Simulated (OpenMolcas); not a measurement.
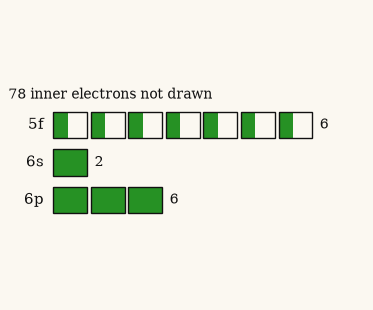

*The outer shells of the leading configuration of the lowest level: a box for each of the 2l + 1 orbitals, shaded by the share of the shell that is filled, with the electron count at the right.*

## Multiconfigurational calculation for Cm⁴⁺ complex (part 1 of 2)

System: Cm⁴⁺ with 8 ligands (F; square antiprism, 2.23 Å), neutralised by 8 outer point charges of +0.5 e, whose field is part of the energies.
Method: state-averaged CASSCF, active space 6 electrons in the shell 5f, basis ANO-RCC-VDZP on the metal and ANO-RCC-VDZP on the ligands, DKH2 scalar Hamiltonian, spin-orbit coupling by RASSI with atomic mean-field integrals (OpenMolcas).

### Input file
```
&GATEWAY
Coord
9

Cm 0.0 0.0 0.0
F 1.722506 0.713485 1.223442
F -0.713485 1.722506 1.223442
F -1.722506 -0.713485 1.223442
F 0.713485 -1.722506 1.223442
F 1.722506 -0.713485 -1.223442
F 0.713485 1.722506 -1.223442
F -1.722506 0.713485 -1.223442
F -0.713485 -1.722506 -1.223442
Basis=Cm.ANO-RCC-VDZP,F.ANO-RCC-VDZP
Group=NoSym
NoMove
AngMom=0.0 0.0 0.0
AMFI
RICD
XField
8 Angstrom 0
3.730809 1.545351 2.649877 0.500000
-1.545351 3.730809 2.649877 0.500000
-3.730809 -1.545351 2.649877 0.500000
1.545351 -3.730809 2.649877 0.500000
3.730809 -1.545351 -2.649877 0.500000
1.545351 3.730809 -2.649877 0.500000
-3.730809 1.545351 -2.649877 0.500000
-1.545351 -3.730809 -2.649877 0.500000
&SEWARD
&RASSCF
FileOrb=start.orb
Symmetry=1
Spin=7
nActEl=6 0 0
Inactive=83
Ras2=7
CIRoot=7 7 1
SDav=7
CIMx=300
Iter=150 100
PrWF=0.3
OrbListing=Nothing
MaxOrb=0
LevShft=1.0
>>> COPY $Project.JobIph JOB001
&RASSCF
FileOrb=start.orb
Symmetry=1
Spin=5
nActEl=6 0 0
Inactive=83
Ras2=7
CIRoot=140 140 1
SDav=140
CIMx=300
Iter=150 100
PrWF=0.3
OrbListing=Nothing
MaxOrb=0
CIOnly
LevShft=1.0
>>> COPY $Project.JobIph JOB002
&RASSCF
FileOrb=start.orb
Symmetry=1
Spin=3
nActEl=6 0 0
Inactive=83
Ras2=7
CIRoot=162 162 1
SDav=588
CIMx=300
Iter=150 100
PrWF=0.3
OrbListing=Nothing
MaxOrb=0
CIOnly
LevShft=1.0
>>> COPY $Project.JobIph JOB003
&RASSCF
FileOrb=start.orb
Symmetry=1
Spin=1
nActEl=6 0 0
Inactive=83
Ras2=7
CIRoot=162 162 1
SDav=490
CIMx=300
Iter=150 100
PrWF=0.3
OrbListing=Nothing
MaxOrb=0
CIOnly
LevShft=1.0
>>> COPY $Project.JobIph JOB004
&RASSI
NrOfJobIphs=3 7 89 74
1 2 3 4 5 6 7
1 2 3 4 5 6 7 8 9 10 11 12 13 14 15 16 17 18 19 20 21 22 23 24 25 26 27
28 29 30 31 32 33 34 35 36 37 38 39 40 41 42 43 44 45 46 47 48 49 50 51
52 53 54 55 56 57 58 59 60 61 62 63 64 65 66 67 68 69 70 71 72 73 74 75
76 77 78 79 80 81 82 83 84 85 86 87 88 89
1 2 3 4 5 6 7 8 9 10 11 12 13 14 15 16 17 18 19 20 21 22 23 24 25 26 27
28 29 30 31 32 33 34 35 36 37 38 39 40 41 42 43 44 45 46 47 48 49 50 51
52 53 54 55 56 57 58 59 60 61 62 63 64 65 66 67 68 69 70 71 72 73 74
IphNames
JOB001
JOB002
JOB003
EJob
SpinOrbit
DIPRint=1.0
SOCoupling=1000.0
Subsets=2
Property=9
'ANGMOM' 1 'ANGMOM' 2 'ANGMOM' 3 'MLTPL  1' 1 'MLTPL  1' 2 'MLTPL  1' 3
'AMFI' 1 'AMFI' 2 'AMFI' 3
SOProperty=3
'ANGMOM' 1 'ANGMOM' 2 'ANGMOM' 3
```

The file start.orb holds starting orbitals from an earlier step. A driver script formed the levels outside the program, from RASSI's spin-orbit matrix and the active-space energies, averaged over the components of each term or state.

Hardware: 1 thread of Arm Neoverse V2, 24 GiB of memory available, shared host.

Command:
```bash
OMP_NUM_THREADS=1 MOLCAS_MEM=2457 MOLCAS_PROJECT=a pymolcas a.inp > a.log  # once for each step of the input, in one work folder
```

### Output (extracts)
```
--- SEWARD ---
Basis set label: CM.ANO-RCC...8S7P5D3F1G.

      Electronic valence basis set:
      ------------------
      Associated Effective Charge  96.000000 au
      Associated Actual Charge     96.000000 au
      Nuclear Model: Point charge

      Shell  nPrim  nBasis  Cartesian Spherical Contaminant
         s      26       8        X
         p      23       7        X
         d      17       5                 X
         f      13       3                 X
         g       5       1                 X
                  Relativistic Douglas-Kroll-Hess integrals:
                    - DKH order of Hamiltonian: 2
                    - DKH order of Properties : 0
                  Atomic mean-field integrals
--- RASSCF ---
Wave function specifications:
      -----------------------------

      Number of closed shell electrons         166
      Number of electrons in active shells       6
      Max number of holes in RAS1 space          0
      Max nr of electrons in RAS3 space          0
      Number of inactive orbitals               83
      Number of active orbitals                  7
      Number of secondary orbitals             106
      Spin quantum number                      3.0
      State symmetry                             1
Orbital specifications:
      -----------------------

      Symmetry species                           1
                                                 a
      Frozen orbitals                            0
      Inactive orbitals                         83
      Active orbitals                            7
      RAS1 orbitals                              0
      RAS2 orbitals                              7
      RAS3 orbitals                              0
      Secondary orbitals                       106
      Deleted orbitals                           0
      Number of basis functions                196
      Number of CSFs                             7
      Number of root(s) required                 7
      Iter CI   SX   CI       RASSCF       Energy    max ROT     max BLB   max BLB  Level Ln srch  Step   QN
          iter iter root      energy       change     param      element    value   shift minimum  type update
 Nr of preliminary CI iterations:   1
      Total energies have been shifted. Add               -31000.00 au
        1   1    9    0  -987.86151014    0.00E+00  -5.16E-02   40 112 1  3.38E-01*  1.19   0.00    SX    NO
        2   1   10    0  -988.98157755   -1.12E+00*  1.99E-02   40 112 1  1.03E-01*  0.79   0.00    SX    NO
        3   1   10    0  -989.15316640   -1.72E-01*  9.55E-03   80 188 1  5.00E-02*  0.66   0.00    SX    NO
        4   1   10    0  -989.17932974   -2.62E-02* -5.81E-03   62 101 1  1.54E-02*  0.63   0.00    SX    NO
        5   1    9    0  -989.18519214   -5.86E-03* -4.96E-03   62 101 1  7.19E-03*  0.62   1.92    LS   YES
        6   1    9    0  -989.18693458   -1.74E-03*  2.57E-03   41 113 1 -5.19E-03*  0.61   1.07    QN   YES
        7   1    9    0  -989.18721134   -2.77E-04*  2.14E-03   80 188 1 -2.04E-03*  0.61   1.55    QN   YES
        8   1    8    0  -989.18729637   -8.50E-05*  3.28E-04   37 118 1  1.17E-03*  0.61   1.09    QN   YES
        9   1    7    0  -989.18730316   -6.78E-06* -1.03E-04   41 113 1  4.75E-04*  0.61   1.34    QN   YES
       10   1    6    0  -989.18730473   -1.58E-06* -3.30E-05   41 113 1  7.70E-05   0.61   1.09    QN   YES
       11   1    6    0  -989.18730483   -1.01E-07*  1.55E-05   37 118 1 -4.94E-05   0.61   1.21    QN   YES
       12   1    5    0  -989.18730485   -1.24E-08* -6.27E-06   42 114 1 -9.45E-06   0.61   1.21    QN   YES
       13   1    4    0  -989.18730485   -1.11E-09  -3.24E-06   42 114 1 -4.05E-06   0.61   2.50    QN   YES
      Convergence after 13 iterations
       14   1    4    0  -989.18730485   -6.18E-10  -3.24E-06   36 117 1  1.52E-06   0.61   2.50    QN   YES
      Natural orbitals and occupation numbers for root  1
      sym 1:   1.000000   1.000000   1.000000   1.000000   1.000000  -0.000000   1.000000
      Natural orbitals and occupation numbers for root  2
      sym 1:   1.000000  -0.000000   1.000000   1.000000   1.000000   1.000000   1.000000
      Natural orbitals and occupation numbers for root  3
      sym 1:  -0.000000   1.000000   1.000000   1.000000   1.000000   1.000000   1.000000
::    RASSCF root number  1 Total energy: -31989.19173032
::    RASSCF root number  2 Total energy: -31989.19173031
::    RASSCF root number  3 Total energy: -31989.18697490
::    RASSCF root number  4 Total energy: -31989.18697490
::    RASSCF root number  5 Total energy: -31989.18641530
::    RASSCF root number  6 Total energy: -31989.18365410
::    RASSCF root number  7 Total energy: -31989.18365410
--- RASSCF ---
Wave function specifications:
      -----------------------------

      Number of closed shell electrons         166
      Number of electrons in active shells       6
      Max number of holes in RAS1 space          0
      Max nr of electrons in RAS3 space          0
      Number of inactive orbitals               83
      Number of active orbitals                  7
      Number of secondary orbitals             106
      Spin quantum number                      2.0
      State symmetry                             1
Orbital specifications:
      -----------------------

      Symmetry species                           1
                                                 a
      Frozen orbitals                            0
      Inactive orbitals                         83
      Active orbitals                            7
      RAS1 orbitals                              0
      RAS2 orbitals                              7
      RAS3 orbitals                              0
      Secondary orbitals                       106
      Deleted orbitals                           0
      Number of basis functions                196
      Number of CSFs                           140
      Number of root(s) required               140
      Iter CI   SX   CI       RASSCF       Energy    max ROT     max BLB   max BLB  Level Ln srch  Step   QN
          iter iter root      energy       change     param      element    value   shift minimum  type update
 Nr of preliminary CI iterations:   1
        1   1    0    0-31989.01457252    0.00E+00   0.00E+00   84 105 1 -1.25E-02*  0.00   0.00    SX    NO
      Natural orbitals and occupation numbers for root  1
      sym 1:   0.965051   0.711983   0.965051   0.751470   0.927488   0.751470   0.927488
      Natural orbitals and occupation numbers for root  2
      sym 1:   0.814910   0.806840   0.965813   0.894754   0.965813   0.736959   0.814910
      Natural orbitals and occupation numbers for root  3
      sym 1:   0.814910   0.736960   0.965813   0.965813   0.894754   0.806839   0.814910
::    RASSCF root number  1 Total energy: -31989.10042551
::    RASSCF root number  2 Total energy: -31989.09880931
::    RASSCF root number  3 Total energy: -31989.09880931
::    RASSCF root number  4 Total energy: -31989.09863687
::    RASSCF root number  5 Total energy: -31989.09863687
::    RASSCF root number  6 Total energy: -31989.09197511
::    RASSCF root number  7 Total energy: -31989.09196707
::    RASSCF root number  8 Total energy: -31989.09115445
::    RASSCF root number  9 Total energy: -31989.09023132
::    RASSCF root number 10 Total energy: -31989.09023132
::    RASSCF root number 11 Total energy: -31989.08996713
::    RASSCF root number 12 Total energy: -31989.08996712
::    RASSCF root number 13 Total energy: -31989.08891473
::    RASSCF root number 14 Total energy: -31989.08891473
::    RASSCF root number 15 Total energy: -31989.08748905
::    RASSCF root number 16 Total energy: -31989.08732177
::    RASSCF root number 17 Total energy: -31989.08472681
::    RASSCF root number 18 Total energy: -31989.08472681
::    RASSCF root number 19 Total energy: -31989.08431780
::    RASSCF root number 20 Total energy: -31989.08431780
::    RASSCF root number 21 Total energy: -31989.08386428
::    RASSCF root number 22 Total energy: -31989.08386428
::    RASSCF root number 23 Total energy: -31989.08370056
::    RASSCF root number 24 Total energy: -31989.08370056
::    RASSCF root number 25 Total energy: -31989.08357682
::    RASSCF root number 26 Total energy: -31989.08357682
::    RASSCF root number 27 Total energy: -31989.08161378
::    RASSCF root number 28 Total energy: -31989.08146552
::    RASSCF root number 29 Total energy: -31989.08008889
::    RASSCF root number 30 Total energy: -31989.08008889
--- RASSCF ---
Wave function specifications:
      -----------------------------

      Number of closed shell electrons         166
      Number of electrons in active shells       6
      Max number of holes in RAS1 space          0
      Max nr of electrons in RAS3 space          0
      Number of inactive orbitals               83
      Number of active orbitals                  7
      Number of secondary orbitals             106
      Spin quantum number                      1.0
      State symmetry                             1
Orbital specifications:
      -----------------------

      Symmetry species                           1
                                                 a
      Frozen orbitals                            0
      Inactive orbitals                         83
      Active orbitals                            7
      RAS1 orbitals                              0
      RAS2 orbitals                              7
      RAS3 orbitals                              0
      Secondary orbitals                       106
      Deleted orbitals                           0
      Number of basis functions                196
      Number of CSFs                           588
      Number of root(s) required               162
      Iter CI   SX   CI       RASSCF       Energy    max ROT     max BLB   max BLB  Level Ln srch  Step   QN
          iter iter root      energy       change     param      element    value   shift minimum  type update
 Nr of preliminary CI iterations:   1
        1   1    0    0-31989.00565312    0.00E+00   0.00E+00   84 105 1 -1.41E-02*  0.00   0.00    SX    NO
      Natural orbitals and occupation numbers for root  1
      sym 1:   0.914064   0.270090   1.563409   0.387481   1.563409   0.387481   0.914064
      Natural orbitals and occupation numbers for root  2
      sym 1:   0.855940   0.217680   1.541003   0.768693   1.232266   0.508308   0.876111
      Natural orbitals and occupation numbers for root  3
      sym 1:   0.876111   0.768693   1.541003   0.508308   1.232266   0.217680   0.855940
::    RASSCF root number  1 Total energy: -31989.02766266
::    RASSCF root number  2 Total energy: -31989.02629622
::    RASSCF root number  3 Total energy: -31989.02629622
::    RASSCF root number  4 Total energy: -31989.02588799
::    RASSCF root number  5 Total energy: -31989.02588799
::    RASSCF root number  6 Total energy: -31989.02549054
::    RASSCF root number  7 Total energy: -31989.02549054
::    RASSCF root number  8 Total energy: -31989.02494164
::    RASSCF root number  9 Total energy: -31989.02494164
::    RASSCF root number 10 Total energy: -31989.02485624
::    RASSCF root number 11 Total energy: -31989.02437775
::    RASSCF root number 12 Total energy: -31989.02437728
::    RASSCF root number 13 Total energy: -31989.02397975
::    RASSCF root number 14 Total energy: -31989.02397975
::    RASSCF root number 15 Total energy: -31989.02383361
::    RASSCF root number 16 Total energy: -31989.02383361
::    RASSCF root number 17 Total energy: -31989.02379717
::    RASSCF root number 18 Total energy: -31989.02379716
::    RASSCF root number 19 Total energy: -31989.02299682
::    RASSCF root number 20 Total energy: -31989.02296715
::    RASSCF root number 21 Total energy: -31989.02296715
::    RASSCF root number 22 Total energy: -31989.02295280
::    RASSCF root number 23 Total energy: -31989.02263332
::    RASSCF root number 24 Total energy: -31989.02263332
::    RASSCF root number 25 Total energy: -31989.02012843
::    RASSCF root number 26 Total energy: -31989.01989487
::    RASSCF root number 27 Total energy: -31989.01989487
::    RASSCF root number 28 Total energy: -31989.01969052
::    RASSCF root number 29 Total energy: -31989.01968025
::    RASSCF root number 30 Total energy: -31989.01957806
--- RASSCF ---
Wave function specifications:
      -----------------------------

      Number of closed shell electrons         166
      Number of electrons in active shells       6
      Max number of holes in RAS1 space          0
      Max nr of electrons in RAS3 space          0
      Number of inactive orbitals               83
      Number of active orbitals                  7
      Number of secondary orbitals             106
      Spin quantum number                      0.0
      State symmetry                             1
Orbital specifications:
      -----------------------

      Symmetry species                           1
                                                 a
      Frozen orbitals                            0
      Inactive orbitals                         83
      Active orbitals                            7
      RAS1 orbitals                              0
      RAS2 orbitals                              7
      RAS3 orbitals                              0
      Secondary orbitals                       106
      Deleted orbitals                           0
      Number of basis functions                196
      Number of CSFs                           490
      Number of root(s) required               162
      Iter CI   SX   CI       RASSCF       Energy    max ROT     max BLB   max BLB  Level Ln srch  Step   QN
          iter iter root      energy       change     param      element    value   shift minimum  type update
 Nr of preliminary CI iterations:   1
        1   1    0    0-31988.96429201    0.00E+00   0.00E+00   84 105 1 -1.69E-02*  0.00   0.00    SX    NO
      Natural orbitals and occupation numbers for root  1
      sym 1:   0.953665   0.302174   1.516415   0.379448   1.516415   0.378216   0.953665
      Natural orbitals and occupation numbers for root  2
      sym 1:   0.953665   0.302174   1.516415   0.378217   1.516415   0.379448   0.953665
      Natural orbitals and occupation numbers for root  3
      sym 1:   0.978137   0.428257   1.283082   0.611432   1.283174   0.428256   0.987661
::    RASSCF root number  1 Total energy: -31988.99541710
::    RASSCF root number  2 Total energy: -31988.99541710
::    RASSCF root number  3 Total energy: -31988.99427801
::    RASSCF root number  4 Total energy: -31988.99427801
::    RASSCF root number  5 Total energy: -31988.99403416
::    RASSCF root number  6 Total energy: -31988.99403416
::    RASSCF root number  7 Total energy: -31988.99234980
::    RASSCF root number  8 Total energy: -31988.99187007
::    RASSCF root number  9 Total energy: -31988.99186051
::    RASSCF root number 10 Total energy: -31988.99173125
::    RASSCF root number 11 Total energy: -31988.99172963
::    RASSCF root number 12 Total energy: -31988.99094024
::    RASSCF root number 13 Total energy: -31988.99094024
::    RASSCF root number 14 Total energy: -31988.99054802
::    RASSCF root number 15 Total energy: -31988.99022349
::    RASSCF root number 16 Total energy: -31988.99022349
::    RASSCF root number 17 Total energy: -31988.98987679
::    RASSCF root number 18 Total energy: -31988.98987679
::    RASSCF root number 19 Total energy: -31988.98901056
::    RASSCF root number 20 Total energy: -31988.98901056
::    RASSCF root number 21 Total energy: -31988.98892965
::    RASSCF root number 22 Total energy: -31988.98892965
::    RASSCF root number 23 Total energy: -31988.98830492
::    RASSCF root number 24 Total energy: -31988.98830489
::    RASSCF root number 25 Total energy: -31988.98711110
::    RASSCF root number 26 Total energy: -31988.98711110
::    RASSCF root number 27 Total energy: -31988.98650146
::    RASSCF root number 28 Total energy: -31988.98647725
::    RASSCF root number 29 Total energy: -31988.98593967
::    RASSCF root number 30 Total energy: -31988.98593967
```

(Continued in part 2.) Outcome of the run: converged.

Run time: the OpenMolcas run behind this (9 atoms in its input) needed 4 min on one thread of Arm Neoverse V2. The machine was shared with other jobs.
